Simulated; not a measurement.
## The 3-layer 2H-WS2 (2H stacking) between two gates

How do the bands of the 3-layer 2H-WS2 (2H stacking) follow a displacement field between two gates?

Main program and level: unnamed code; plane-wave DFT, PBE-D3(BJ), built-in PAW (set soft_1); PAW set soft_1, in the first sound run; inputs show where later runs differ.

### 1. Starting point

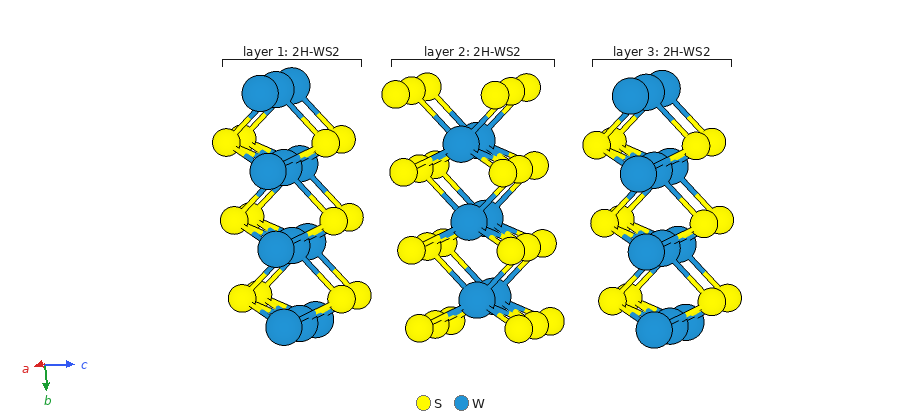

The cell as given, from the side, with the c axis across the page (sulfur yellow, tungsten blue). 2×3×1 cells are drawn. Bonds to atoms that aren't drawn are left out. Some periodic images of atoms are drawn too.

The cell holds 9 atoms: 6 S and 3 W. Its edges and angles: a = 3.180 Å, b = 3.180 Å, c = 63.827 Å, α = 90.0°, β = 90.0°, γ = 120.0°. Regions: layer 1: 2H-WS2, 3 atoms (2 S and 1 W); layer 2: 2H-WS2, 3 atoms (2 S and 1 W); layer 3: 2H-WS2, 3 atoms (2 S and 1 W). Vacuum lies along c.

### 2. Relaxing the slab

The starting cell is a guess, so the in-plane lattice and the atoms are relaxed first, with the slab cut off from its images along the normal.

input.yaml reads:

```yaml
crystal:
  lattice:
    - [3.18, 0.0, 0.0]
    - [-1.59, 2.753960784, 0.0]
    - [0.0, 0.0, 63.8268607003]
  atoms:
    - { symbol: S, position: [0.3333333333, 0.6666666667, 0.3713170245] }
    - { symbol: W, position: [0.0, 0.0, 0.3985439647] }
    - { symbol: S, position: [0.3333333333, 0.6666666667, 0.4257709048] }
    - { symbol: S, position: [0.0, 0.0, 0.4727730599] }
    - { symbol: W, position: [0.3333333333, 0.6666666667, 0.5] }
    - { symbol: S, position: [0.0, 0.0, 0.5272269401] }
    - { symbol: S, position: [0.3333333333, 0.6666666667, 0.5742290952] }
    - { symbol: W, position: [0.0, 0.0, 0.6014560353] }
    - { symbol: S, position: [0.3333333333, 0.6666666667, 0.6286829755] }
  periodic: [true, true, false]
kpoints:
  mp_grid: { grid: [12, 12, 1] }
hamiltonian:
  xc: pbe
  dispersion: d3bj
  pseudopotentials: { kind: paw, paw: { folder: soft_1 } }
scf:
  occupations: { method: fermi_dirac, width: 0.05 }
  convergence: { dr2_threshold: 1.0e-09 }
relax:
  f_tol: 0.004
  max_steps: 90
  cell: {}
output:
  write_potential: true
  write_density: true
  volumetric_format: npy
```

Started as:

```sh
> dft run input.yaml --threads 4 --pin off --max-ram 8192MiB --backend cpu --events-out ev --progress --plain --runs-dir out
```

Numbers of over 12 decimals in the logs are rounded to 6 here.

The program printed:

```text
Warning: relax.cell: scf.convergence.dr2_threshold = 1e-9 eV is looser than the 1.28869860489e-10 eV advised for a relaxation that steers and ends on the stress (1e-10 eV for each atom of the cell: 9, times the square of relax.cell.stress_2d_tol = 0.05 N/m over 26.4 Å (the atoms' height at the walk's start and 5 Å past either face), 1.892e-2 GPa, over a crystal's default 0.05). What an SCF threshold leaves in a stress goes as its square root, and in the free energy as the threshold itself, and one threshold admits the most on a small cell: [figures from the program's tests cut] Set scf.convergence.dr2_threshold to 1.28869860489e-10 eV or tighter. [rest of the remark cut]
Engine: dft, x86_64-unknown-linux-gnu
Pseudopotentials: kind: paw
Pseudopotential: S, paw, valence charge 6, recommended cutoff 420 eV (normal), soft_1/S.paw
Pseudopotential: W, paw, valence charge 14, recommended cutoff 420 eV (normal), soft_1/W.paw
Functional definition: PBE
  parameter kappa = 0.804
  parameter beta = 0.066725
  exchange = pbe_x(kappa = kappa, mu = beta*pi^2/3)
  correlation = pbe_c(beta = beta)
Crystal: 9 atoms, lattice volume = 558.970 Å³
Basis set: ecut = 420 eV, 11001 PW (Γ), exchange–correlation on 48×48×864 points (8 copies of the dense FFT grid, shifted against one another)
Bands: 48, of which v1, the nominal top of the filled ones, is band 39 counted from 1 (38 counted from 0)
Symmetry: 12 space group operations
Space group: P-6m2 (ITA 187), of the structure as read, at distance tolerance 8.2e-5 Å
k-points: 19 of 144 (time reversal used)
Non-local potential: S, projectors of the file, l = 0: 2, l = 1: 2, l = 2: 1
Non-local potential: W, projectors of the file, l = 0: 3, l = 1: 2, l = 2: 2, l = 3: 1
PAW form: soft (Blöchl's): semilocal exchange-correlation on the pseudo side does not see the compensation charge
PAW one-centre angular grid: S, 110 points (default); XC on 64 Gauss nodes
PAW one-centre angular grid: W, 590 points (default); XC on 64 Gauss nodes
Initial density: superposition of atomic densities (neutral atoms: chi_scale 0, normalization atom)
Initial wavefunctions: pseudopotential atomic-orbital guess
Functional: x = pbe(κ = 0.804, μ = 0.219515), c = pbe(β = 0.066725)
SCF iter   1: F=—  HF=-36580.684926 eV  |F-HF|=—  |Δ(HF+E_count)|=         —  Δρ=2.56e-2  dr2=4.63e0  ethr=3.10e-3  ⟨swp⟩=14.5  Hψ=6539  notcnv=0
preconditioner: auto → Resta (q_TF=auto, 1.965 Å⁻¹)  ε∞=3.0  [insulator: Δε(μ)=1.088 eV  Ē_g=8.096 eV  σ=0.050 eV  W_gap=1.00  n_scr=38 (ndim 8)  ℏωp=11.5 eV  f_vac=0.683  D(μ)=0.00/eV (n_scr^D=0)  ε∞_Penn≈3.0  vacuum switching on, ρ_ref=4.8e-3 e/Å³]
SCF iter   2: F=—  HF=-36579.769466 eV  |F-HF|=—  |Δ(HF+E_count)|=   9.15e-1  Δρ=1.19e-2  dr2=2.38e0  ethr=3.10e-3  ⟨swp⟩=4.8  Hψ=2418  notcnv=0  defer=51
SCF iter   3: F=—  HF=-36579.514875 eV  |F-HF|=—  |Δ(HF+E_count)|=   2.55e-1  Δρ=8.58e-3  dr2=5.63e-1  ethr=3.05e-3  ⟨swp⟩=3.5  Hψ=1611  notcnv=0  defer=51
SCF iter   4: F=—  HF=-36579.440422 eV  |F-HF|=—  |Δ(HF+E_count)|=   7.45e-2  Δρ=3.71e-3  dr2=9.72e-2  ethr=7.22e-4  ⟨swp⟩=3.0  Hψ=1529  notcnv=0  defer=47
SCF iter   5: F=—  HF=-36579.431082 eV  |F-HF|=—  |Δ(HF+E_count)|=   9.34e-3  Δρ=5.51e-4  dr2=1.58e-3  ethr=1.25e-4  ⟨swp⟩=3.5  Hψ=1978  notcnv=0  defer=49
SCF iter   6: F=—  HF=-36579.432241 eV  |F-HF|=—  |Δ(HF+E_count)|=   1.16e-3  Δρ=3.58e-4  dr2=2.04e-3  ethr=2.02e-6  ⟨swp⟩=3.6  Hψ=2099  notcnv=0  defer=49
SCF iter   7: F=—  HF=-36579.432057 eV  |F-HF|=—  |Δ(HF+E_count)|=   1.85e-4  Δρ=1.15e-4  dr2=1.46e-4  ethr=2.02e-6  ⟨swp⟩=2.5  Hψ=1345  notcnv=0  defer=47
SCF iter   8: F=—  HF=-36579.432096 eV  |F-HF|=—  |Δ(HF+E_count)|=   3.90e-5  Δρ=8.82e-5  dr2=4.06e-4  ethr=1.88e-7  ⟨swp⟩=3.3  Hψ=1921  notcnv=0  defer=47
SCF iter   9: F=—  HF=-36579.432063 eV  |F-HF|=—  |Δ(HF+E_count)|=   3.27e-5  Δρ=2.68e-5  dr2=6.06e-6  ethr=1.88e-7  ⟨swp⟩=2.8  Hψ=1398  notcnv=0  defer=47
SCF iter  10: F=—  HF=-36579.432065 eV  |F-HF|=—  |Δ(HF+E_count)|=   1.81e-6  Δρ=1.16e-5  dr2=9.74e-7  ethr=7.77e-9  ⟨swp⟩=3.5  Hψ=2092  notcnv=0  defer=47
SCF iter  11: F=—  HF=-36579.432065 eV  |F-HF|=—  |Δ(HF+E_count)|=   1.52e-7  Δρ=3.06e-6  dr2=2.08e-7  ethr=1.25e-9  ⟨swp⟩=3.0  Hψ=1954  notcnv=0  defer=47
SCF iter  12: F=—  HF=-36579.432065 eV  |F-HF|=—  |Δ(HF+E_count)|=   2.11e-8  Δρ=8.78e-7  dr2=6.15e-9  ethr=2.67e-10  ⟨swp⟩=3.1  Hψ=1609  notcnv=0  defer=47
SCF iter  13: F=-36579.432065 eV  HF=-36579.432065 eV  |F-HF|=1.67e-10  |Δ(HF+E_count)|=  1.67e-10  Δρ=2.66e-7  dr2=4.89e-10  ethr=1.28e-12  ⟨swp⟩=14.3  Hψ=8669  notcnv=0
SCF 1 converged in 13 iterations: F = -36579.432065 eV  dr2 = 4.89e-10
  greatest PAW one-centre occupation: 0.999 electrons in one spin orbital (limit 2), on the W atom at site 7 (counted from 0), in its partial waves of l = 0
relax step   1: F+E_penalty+E_count = -36579.43206464 eV  Δ(F+E_penalty+E_count) = +0.000e0 eV  max|allowed force component| = 2.684e0 eV/Å  Δτ_max = 0.0000 Å  P = -19.558 N/m  Ω = 558.970 Å³  fix = [c, alpha, beta]  reactions: c -0.000 N/m  (13 SCF iters, accepted)
Crystal: 9 atoms, lattice volume = 552.022 Å³
Basis set: ecut = 420 eV, 10641 PW (Γ), exchange–correlation on 48×48×864 points (8 copies of the dense FFT grid, shifted against one another)
Initial density: handed on by an earlier stage of this run
Initial wavefunctions: those handed on with the density
iter 1 solved again at ethr=9.98e-4 eV; its pass at ethr=3.10e-3 eV (dr2=7.79e-1 eV) is discarded
SCF iter   1: F=—  HF=-36580.990664 eV  |F-HF|=—  |Δ(HF+E_count)|=         —  Δρ=9.21e-3  dr2=8.10e-1  ethr=9.98e-4  ⟨swp⟩=2.1  Hψ=7420  notcnv=0
preconditioner: auto → Resta (q_TF=auto, 1.969 Å⁻¹)  ε∞=2.9  [insulator: Δε(μ)=1.287 eV  Ē_g=8.427 eV  σ=0.050 eV  W_gap=1.00  n_scr=40 (ndim 8)  ℏωp=11.6 eV  f_vac=0.693  D(μ)=0.00/eV (n_scr^D=0)  ε∞_Penn≈2.9  vacuum switching on, ρ_ref=5.1e-3 e/Å³]
SCF iter   2: F=—  HF=-36580.872411 eV  |F-HF|=—  |Δ(HF+E_count)|=   1.18e-1  Δρ=4.66e-3  dr2=2.11e-1  ethr=9.98e-4  ⟨swp⟩=4.3  Hψ=1846  notcnv=0  defer=4
SCF iter   3: F=—  HF=-36580.837712 eV  |F-HF|=—  |Δ(HF+E_count)|=   3.47e-2  Δρ=2.43e-3  dr2=2.64e-2  ethr=2.70e-4  ⟨swp⟩=4.8  Hψ=2023  notcnv=0  defer=37
SCF iter   4: F=—  HF=-36580.834302 eV  |F-HF|=—  |Δ(HF+E_count)|=   3.41e-3  Δρ=5.70e-4  dr2=2.06e-3  ethr=3.38e-5  ⟨swp⟩=3.4  Hψ=1974  notcnv=0  defer=37
SCF iter   5: F=—  HF=-36580.834579 eV  |F-HF|=—  |Δ(HF+E_count)|=   2.77e-4  Δρ=2.54e-4  dr2=3.20e-3  ethr=2.65e-6  ⟨swp⟩=3.6  Hψ=2060  notcnv=0  defer=40
[...]
SCF 3 converged in 12 iterations: F = -36580.924226 eV  dr2 = 4.14e-10
relax step   3: F+E_penalty+E_count = -36580.92422556 eV  Δ(F+E_penalty+E_count) = -9.001e-2 eV  max|allowed force component| = 1.589e-1 eV/Å  Δτ_max = 0.1922 Å  P = -0.432 N/m  Ω = 549.078 Å³  energy of the carried Pulay correction = +7.158e-4 eV  fix = [c, alpha, beta]  reactions: c -0.000 N/m  (12 SCF iters, accepted)
[...]
relax step   4: F+E_penalty+E_count = -36580.95070283 eV  Δ(F+E_penalty+E_count) = -2.648e-2 eV  max|allowed force component| = 7.485e-2 eV/Å  Δτ_max = 0.1948 Å  P = -0.063 N/m  Ω = 549.856 Å³  energy of the carried Pulay correction = +6.590e-4 eV  fix = [c, alpha, beta]  reactions: c -0.000 N/m  (13 SCF iters, accepted)
[...]
relax step   5: F+E_penalty+E_count = -36580.95238393 eV  Δ(F+E_penalty+E_count) = -1.681e-3 eV  max|allowed force component| = 7.701e-3 eV/Å  Δτ_max = 0.0762 Å  P = -0.048 N/m  Ω = 550.722 Å³  energy of the carried Pulay correction = +5.959e-4 eV  fix = [c, alpha, beta]  reactions: c -0.000 N/m  (11 SCF iters, accepted)
[...]
relax step   6: F+E_penalty+E_count = -36580.95258448 eV  Δ(F+E_penalty+E_count) = -2.006e-4 eV  max|allowed force component| = 2.019e-2 eV/Å  Δτ_max = 0.0252 Å  P = +0.023 N/m  Ω = 550.677 Å³  energy of the carried Pulay correction = +5.992e-4 eV  fix = [c, alpha, beta]  reactions: c +0.000 N/m  (10 SCF iters, accepted)
[...]
relax step   7: F+E_penalty+E_count = -36580.95263583 eV  Δ(F+E_penalty+E_count) = -5.135e-5 eV  max|allowed force component| = 6.512e-4 eV/Å  Δτ_max = 0.0039 Å  P = -0.007 N/m  Ω = 550.584 Å³  energy of the carried Pulay correction = +6.060e-4 eV  fix = [c, alpha, beta]  reactions: c -0.000 N/m  (8 SCF iters, accepted)
Initial wavefunctions: pseudopotential atomic-orbital guess (no wavefunctions were taken with the density)
iter 1 solved again at ethr=6.52e-7 eV; its pass at ethr=3.10e-3 eV (dr2=5.08e-4 eV) is discarded
SCF iter   1: F=—  HF=-36580.951978 eV  |F-HF|=—  |Δ(HF+E_count)|=         —  Δρ=1.42e-5  dr2=2.23e-7  ethr=6.52e-7  ⟨swp⟩=6.5  Hψ=11294  notcnv=0
eigensolver tolerance schedule: the retry pair's looser diagonalisation over-reported the residual by 2275.92 of it (diagonalisation noise at 0.92 of the residual, at the tolerance the schedule requests for it); recorded, not acted on — ethr = c·dr2/N_el stays at c = 1.0e-1
preconditioner: auto → Resta (q_TF=auto, 1.970 Å⁻¹)  ε∞=2.9  [insulator: Δε(μ)=1.136 eV  Ē_g=8.444 eV  σ=0.050 eV  W_gap=1.00  n_scr=40 (ndim 8)  ℏωp=11.6 eV  f_vac=0.703  D(μ)=0.00/eV (n_scr^D=0)  ε∞_Penn≈2.9  vacuum switching on, ρ_ref=5.2e-3 e/Å³]
SCF iter   2: F=—  HF=-36580.951920 eV  |F-HF|=—  |Δ(HF+E_count)|=   5.83e-5  Δρ=7.36e-6  dr2=1.02e-7  ethr=2.86e-10  ⟨swp⟩=6.3  Hψ=3871  notcnv=0
SCF iter   3: F=—  HF=-36580.951920 eV  |F-HF|=—  |Δ(HF+E_count)|=   4.23e-8  Δρ=3.61e-6  dr2=3.04e-8  ethr=1.31e-10  ⟨swp⟩=3.3  Hψ=1698  notcnv=0
SCF iter   4: F=—  HF=-36580.951920 eV  |F-HF|=—  |Δ(HF+E_count)|=   1.11e-8  Δρ=9.71e-7  dr2=3.99e-9  ethr=3.90e-11  ⟨swp⟩=3.3  Hψ=1937  notcnv=0
SCF iter   5: F=-36580.951920 eV  HF=-36580.951920 eV  |F-HF|=2.84e-10  |Δ(HF+E_count)|=  2.04e-10  Δρ=2.80e-7  dr2=6.16e-10  ethr=1.28e-12  ⟨swp⟩=15.0  Hψ=9407  notcnv=0
SCF 8 converged in 5 iterations: F = -36580.951920 eV  dr2 = 6.16e-10
relax step   8: F+E_penalty+E_count = -36580.95191978 eV  Δ(F+E_penalty+E_count) = +7.160e-4 eV  max|allowed force component| = 5.391e-4 eV/Å  Δτ_max = 0.0000 Å  P = +0.003 N/m  Ω = 550.584 Å³  fix = [c, alpha, beta]  reactions: c +0.000 N/m  stress off target by 2.70e-3 N/m on what of the cell is left free  SCF on the basis re-selected at this cell (its energy is not comparable with the rows above)  (5 SCF iters)
basis re-selected at this cell: Δ(F+E_penalty+E_count) = +7.160e-4 eV, ΔP = +0.010 N/m vs the last step (what re-selecting the basis moved, of the pressure what is left beyond the Pulay correction that the steps carried, after the strain that the cell walked since its last selection, with what the two solves' SCF thresholds leave and, on support functions, any second-order correction that the steps lacked; it is no m [...]
WARN: The output density's exchange-correlation potential varies sharply where the density is thin. Do not read a vacuum level from v_tot or v_xc, or from such a field of the output density. On a cell that repeats whose density bears no net charge and no dipole along the vacuum's axis use v_es (v_loc + v_h of the components); under efield.dipole_correction with no amplitude use v_es + v_field, which holds any externa [...]
SCF converged after 5 iterations
Free energy (F): -36580.951920 eV
Harris-Foulkes:  -36580.951920 eV  (|F-HF|=2.84e-10)
Internal energy: -36580.951919 eV  (E = F + TS)
E sigma→0 (E₀):  -36580.951920 eV
Entropy (-TS):   -0.000001 eV (-0.000 meV/atom)
Fermi energy:    -4.611417 eV
--- Per-component energies (eV) ---
  E_band       = -1867.825904
  E_kinetic    = 1904.495103
  E_local      = -647372.371598  (includes V_loc(G=0)·N_el)
  E_nonlocal   = 131.590186
  E_hartree    = 322602.840747
  E_xc         = -1338.602095
  E_vxc        = -1193.350033  (∫ρ·V_xc dr)
  E_paw        = -29384.168490  (= ΣΔE_a)
  E_vpaw       = -543.866755  (= ΣTr[D̂ρ^β])
  E_aug_tail   = 0.000463  (compensation charges beyond the density's cutoff)
  E_ewald      = 316878.780792
  E_disp       = -3.517027  (pairwise vdW)
  E_smearing   = -0.000001  (= −TS)
  E_closure    = 0.000000  (closes the sum)
  Σ components = -36580.951920   (vs F -36580.951920, Δ=0.00e0)
--- Forces (eV/Å), atoms counted from 1 ---
  atom   1  S      0.00000000    -0.00000000     0.00011364
  atom   2  W      0.00000000     0.00000000     0.00041113
  atom   3  S      0.00000000    -0.00000000     0.00008136
  atom   4  S      0.00000000     0.00000000     0.00053911
  atom   5  W      0.00000000    -0.00000000    -0.00000000
  atom   6  S      0.00000000     0.00000000    -0.00053911
  atom   7  S      0.00000000    -0.00000000    -0.00008136
  atom   8  W      0.00000000     0.00000000    -0.00041113
  atom   9  S     -0.00000000    -0.00000000    -0.00011364
  max |Σ_I F_I| component: 1.02e-16 eV/Å
--- 2D stress c σ (N/m, compression-positive) ---
        0.002703       0.000000       0.000000
       -0.000000       0.002703       0.000000
        0.000000       0.000000       0.000000
  P = ½ c Tr σ = 0.0027 N/m
--- Band table (eV; the first three rows and the last of 19) ---
  k-point 0: bands = [... 35 lower, -7.0387, -6.1013, -5.5015, -5.1343, -2.7761, -2.7761, -2.7684, -2.7684, ... 5 higher]
  k-point 1: bands = [... 35 lower, -6.7537, -6.1075, -5.6097, -5.3416, -2.8952, -2.8781, -2.8584, -2.8512, ... 5 higher]
  k-point 2: bands = [... 35 lower, -6.7651, -6.2314, -6.0099, -5.9266, -3.4484, -3.2700, -3.0591, -3.0265, ... 5 higher]
  k-point 18: bands = [... 35 lower, -8.0295, -5.7912, -5.7020, -5.6206, -3.7667, -3.7541, -3.7540, -2.9115, ... 5 higher]
  the weakly bound empty levels are not read free of the cell's end (no_gap_told)
--- Relaxed structure (7 steps of the walk, 7 accepted, 1 SCFs on fresh bases) ---
  F+E_penalty+E_count = -36580.95191978 eV   max|allowed force component| = 5.391e-4 eV/Å   (the final SCF, on the basis selected at the relaxed cell)
  cell:  # Å, volume = 550.5840 Å³
    - [3.156056, -2.6583018879026105e-18, 0.0]
    - [-1.578028, 2.733225, 0.0]
    - [0.0, 0.0, 63.8268607003]
  atoms:
    - { symbol: S, position: [0.333333, 0.666667, 0.380042] }
    - { symbol: W, position: [0, -2.17018904013385e-17, 0.404746] }
    - { symbol: S, position: [0.333333, 0.666667, 0.429421] }
    - { symbol: S, position: [0, -2.1701890401338497e-17, 0.475335] }
    - { symbol: W, position: [0.333333, 0.666667, 0.5] }
    - { symbol: S, position: [0, -2.1701890401338497e-17, 0.524665] }
    - { symbol: S, position: [0.333333, 0.666667, 0.570579] }
    - { symbol: W, position: [0, -2.1701890401338506e-17, 0.595254] }
    - { symbol: S, position: [0.333333, 0.666667, 0.619958] }
```

It took 63 s on 4 threads of Intel Xeon 6975P-C (Granite Rapids), shared host; peak memory 1.2 GiB; 4 min of CPU time.

Relaxation path:

| step | energy less that of the first step (eV) | largest force component (eV/Å) | volume (Å³) |
| --- | --- | --- | --- |
| 1 | 0.0000 | 2.6841 | 558.97 |
| 2 | -1.4022 | 0.6747 | 552.02 |
| 3 | -1.4922 | 0.1589 | 549.08 |
| 4 | -1.5186 | 0.0748 | 549.86 |
| 5 | -1.5203 | 0.0077 | 550.72 |
| 6 | -1.5205 | 0.0202 | 550.68 |
| 7 | -1.5206 | 0.0007 | 550.58 |
| 8* | -1.5199 | 0.0005 | 550.58 |

Relaxation steps marked * repeat the geometry before them on a plane-wave basis chosen anew for their cell, so energy and pressure can jump there.

Forces are held to the 12 operations that the run works with; a distortion that breaks them can't arise in this run.

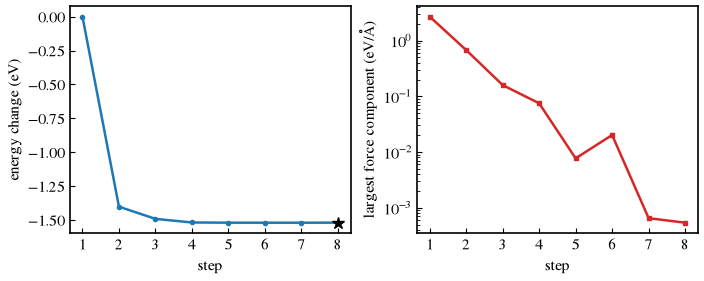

Energy and largest force along the relaxation. Stars mark steps on a basis chosen anew.

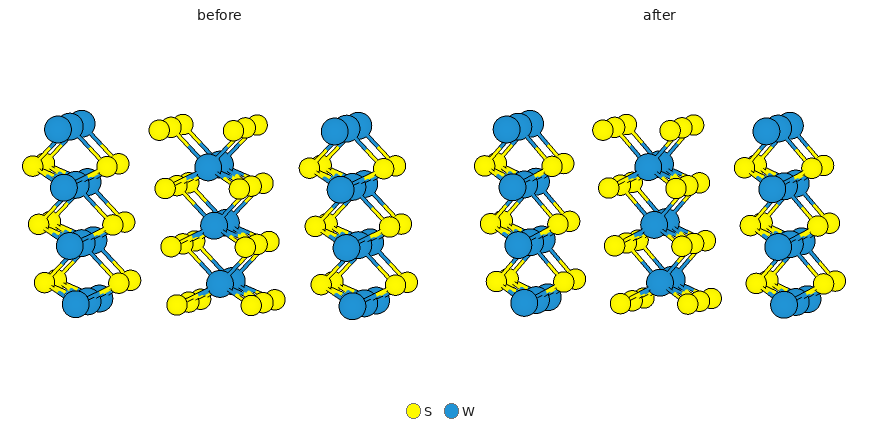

The structure before and after the relaxation, drawn at the same scale. Bonds to atoms that aren't drawn are left out.

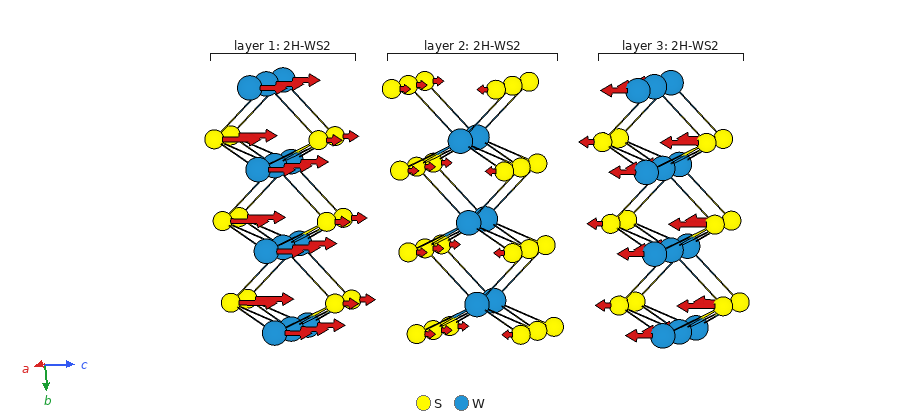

Displacements in the relaxation, exaggerated, measured against the changing cell; the longest in the cell stands for 0.56 Å. Bonds to atoms that aren't drawn are left out. 2×3×1 cells are drawn. Some periodic images of atoms are drawn too.

| cell as run | before | after | change |
| --- | --- | --- | --- |
| a (Å) | 3.180 | 3.156 | -0.8 % |
| b (Å) | 3.180 | 3.156 | -0.8 % |

The atoms that moved most (Å, along periodic axes as changes of fractional coordinates times the final cell, across vacuum about the mean position):

```
atom     dx     dy      dz  length
  S1  0.000  0.000   0.557   0.557
  S9  0.000  0.000  -0.557   0.557
  W2  0.000  0.000   0.396   0.396
  W8  0.000  0.000  -0.396   0.396
  S3  0.000  0.000   0.233   0.233
  S7  0.000  0.000  -0.233   0.233
  S4  0.000  0.000   0.164   0.164
  S6  0.000  0.000  -0.164   0.164
```

The lattice constant a goes from 3.180 to 3.156 Å.

(Continued in part 2 of 3.)

[Logs are printed without paths, hosts, clocks, repeated set-up lines and the standing remarks that a program may print on its own settings, such as how far it seeks lower states.]

[Hosts, paths, dates, database ids (printed as entryN), source tags and the programs' standing remarks are cut or masked in the printed files.]

[Maps of the electrostatic potential energy from the program leave out the sawtooth potential of an applied field or a dipole correction, so their vacuum need not be flat; planar profiles and work functions include it.]
